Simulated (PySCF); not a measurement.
Run report: Si5N5H10F5, NMR shielding calculation

System: Si5N5H10F5, SMILES F[Si@H]1N[Si@H](F)N[Si@@H](F)N[Si@@H](F)N[Si@@H](F)N1.
Method: GIAO PBE0/6-31G* NMR shielding, non-relativistic, gas phase (PySCF 2.14.0).

The geometry comes from this level: GFN2-xTB. Figures and captions count atoms from 1; the log counts them from 0 in places.

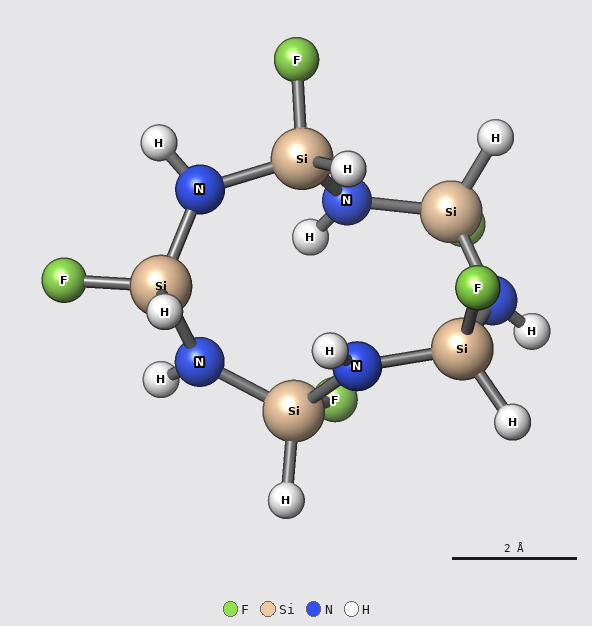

Fig. 1: The structure (ball-and-stick view, seen at a tilt). Bond lengths as drawn: F–Si 1.61 to 1.62 Å, H–N 1.00 to 1.01 Å, H–Si 1.45 to 1.46 Å and N–Si 1.71 to 1.73 Å.

### The input
```
{"job": {"xc": "PBE0", "basis": "6-31G*", "kind": "nmr", "pop": false}, "charge": 0, "multiplicity": 1}
F     -0.482496    -0.736083    -2.413490
Si    -1.620143    -0.694996    -1.274845
N     -0.973383    -1.372890     0.161748
Si     0.310413    -2.510163     0.331030
F      0.616203    -2.453825     1.914646
N      1.728380    -2.069040    -0.524229
Si     2.549279    -0.547958    -0.494997
F      3.182741    -0.407325    -1.970353
N      1.499982     0.793017    -0.268698
Si     0.922168     1.392430     1.228758
F      2.012002     2.433802     1.809290
N     -0.483295     2.360903     0.970921
Si    -2.046475     1.875107     0.456824
F     -2.806700     3.242015     0.067233
N     -2.044091     0.945588    -0.993318
H     -2.712677    -1.468646    -1.849619
H     -1.437067    -1.110719     1.013430
H     -0.050835    -3.876746     0.002245
H      2.038437    -2.704702    -1.238703
H      3.640491    -0.512714     0.457457
H      0.964727     1.053879    -1.082186
H      0.771666     0.402740     2.277672
H     -0.414682     3.301116     1.324756
H     -2.853087     1.234197     1.483893
H     -2.322494     1.455156    -1.816199
```

The first line tells a small driver script what to run in PySCF; the rest is the geometry in Å.

Hardware: 1 CPU thread, shared host.

Run as:
```bash
OMP_NUM_THREADS=1 python <driver script> task.json out
```

### What the program printed
```
coarse grid: 25064 points
cycle   1  E = -2225.3299206867  dE =  2.065e+00  |g| = 1.380e+00  |ddm| = 4.901e+00
cycle   2  E = -2225.0419893185  dE =  2.879e-01  |g| = 1.907e+00  |ddm| = 2.517e+00
cycle   3  E = -2225.6715629350  dE = -6.296e-01  |g| = 1.150e-01  |ddm| = 1.522e+00
cycle   4  E = -2225.6732257082  dE = -1.663e-03  |g| = 6.418e-02  |ddm| = 1.292e-01
cycle   5  E = -2225.6740735315  dE = -8.478e-04  |g| = 7.029e-03  |ddm| = 5.853e-02
cycle   6  E = -2225.6740865585  dE = -1.303e-05  |g| = 1.179e-03  |ddm| = 9.322e-03
cycle   7  E = -2225.6740868399  dE = -2.814e-07  |g| = 5.362e-04  |ddm| = 1.636e-03
final grid: 226336 points
cycle   8  E = -2225.5778004830  dE = -4.097e-05  |g| = 1.195e-02  |ddm| = 3.639e-02
cycle   9  E = -2225.5777698158  dE =  3.067e-05  |g| = 1.704e-02  |ddm| = 2.200e-02
cycle  10  E = -2225.5778314931  dE = -6.168e-05  |g| = 9.513e-04  |ddm| = 1.335e-02
cycle  11  E = -2225.5778316440  dE = -1.509e-07  |g| = 2.566e-04  |ddm| = 9.220e-04
cycle  12  E = -2225.5778316545  dE = -1.055e-08  |g| = 7.191e-05  |ddm| = 2.773e-04
cycle  13  E = -2225.5778316557  dE = -1.207e-09  |g| = 8.743e-06  |ddm| = 8.518e-05
cycle  14  E = -2225.5778316558  dE = -1.364e-11  |g| = 3.894e-06  |ddm| = 1.268e-05
```

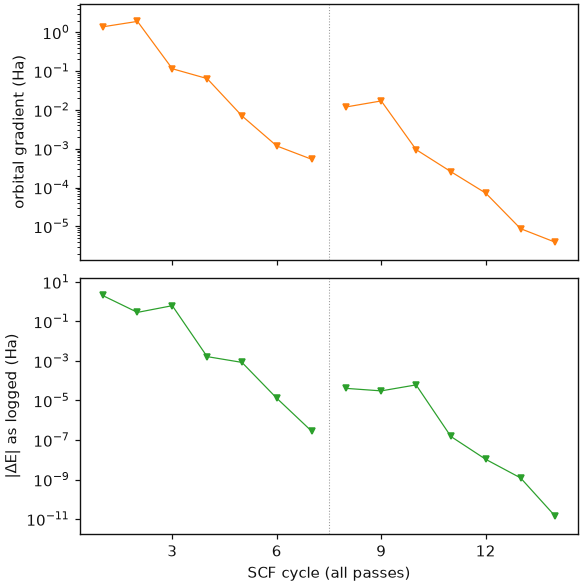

Fig. 2: Convergence of the self-consistent field: orbital gradient and size of the energy change against the SCF cycle. The dotted line marks the change from a coarse to the final integration grid. The first 7 cycles use a coarse grid, the final grid takes over at cycle 8, and the field converges after 14 cycles in all.

```
converged SCF energy = -2225.5778316558

GIAO shielding tensors (ppm)
atom      isotropic    diamagn.    paramagn.     s11        s22        s33       span
  0 F      322.988     473.364    -150.376    289.267    321.789    357.910     68.643
  1 Si     433.630     884.248    -450.618    422.936    433.152    444.800     21.864
  2 N      222.138     331.280    -109.142    197.834    218.490    250.090     52.256
  3 Si     433.158     883.910    -450.752    411.784    439.492    448.199     36.415
  4 F      330.669     471.660    -140.991    288.533    326.505    376.970     88.436
  5 N      206.746     325.682    -118.936    171.260    204.008    244.970     73.711
  6 Si     430.351     881.785    -451.434    412.356    430.030    448.668     36.312
  7 F      344.892     467.532    -122.640    299.903    343.385    391.389     91.486
  8 N      200.189     334.198    -134.009    174.958    195.318    230.291     55.333
  9 Si     429.889     882.773    -452.884    407.832    435.178    446.658     38.826
 10 F      326.582     466.706    -140.124    279.929    314.956    384.860    104.932
 11 N      218.595     325.203    -106.608    185.566    215.762    254.457     68.891
 12 Si     429.179     880.631    -451.452    411.191    422.540    453.806     42.615
 13 F      353.340     464.955    -111.614    311.027    346.760    402.235     91.208
 14 N      211.577     326.849    -115.271    191.583    199.471    243.678     52.095
 15 H       26.744      29.453      -2.709     22.733     23.643     33.857     11.124
 16 H       32.174      37.803      -5.629     26.327     30.135     40.060     13.733
 17 H       26.964      29.221      -2.257     22.877     23.906     34.109     11.232
 18 H       31.005      28.602       2.403     25.316     27.351     40.348     15.032
 19 H       26.776      29.764      -2.988     22.909     24.222     33.198     10.289
 20 H       30.285      38.713      -8.428     26.071     28.324     36.460     10.390
 21 H       26.701      35.555      -8.854     22.637     26.199     31.266      8.629
 22 H       31.313      27.829       3.485     23.227     28.804     41.909     18.682
 23 H       26.769      31.572      -4.803     23.305     24.592     32.411      9.106
 24 H       31.245      30.055       1.191     24.357     28.486     40.893     16.535
```

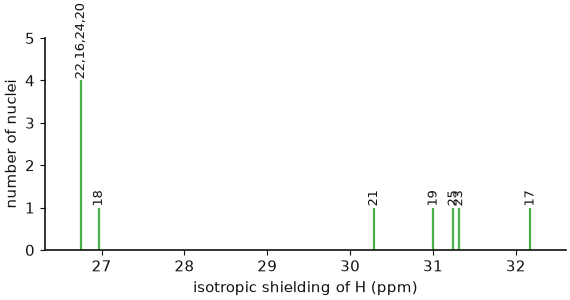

Fig. 3: Isotropic shieldings of the hydrogen nuclei in this fixed geometry, labelled by atom number; shielding grows to the right, so chemical shift grows to the left. The least shielded is H22 (26.7 ppm), the most shielded H17 (32.2 ppm).

### Key numbers

- outcome: converged
- total energy: −2225.577832 hartree
- HOMO: −7.94 eV
- LUMO: 0.18 eV
- dipole moment: 2.97 D
- isotropic shielding, F: 323.0 to 353.3 ppm
- isotropic shielding, Si: 429.2 to 433.6 ppm
- isotropic shielding, N: 200.2 to 222.1 ppm
- isotropic shielding, H: 26.7 to 32.2 ppm
- wall time: 96 s
- peak memory: 1.4 GiB

Hardware used: one thread of Arm Neoverse V1. The machine was shared with other jobs.
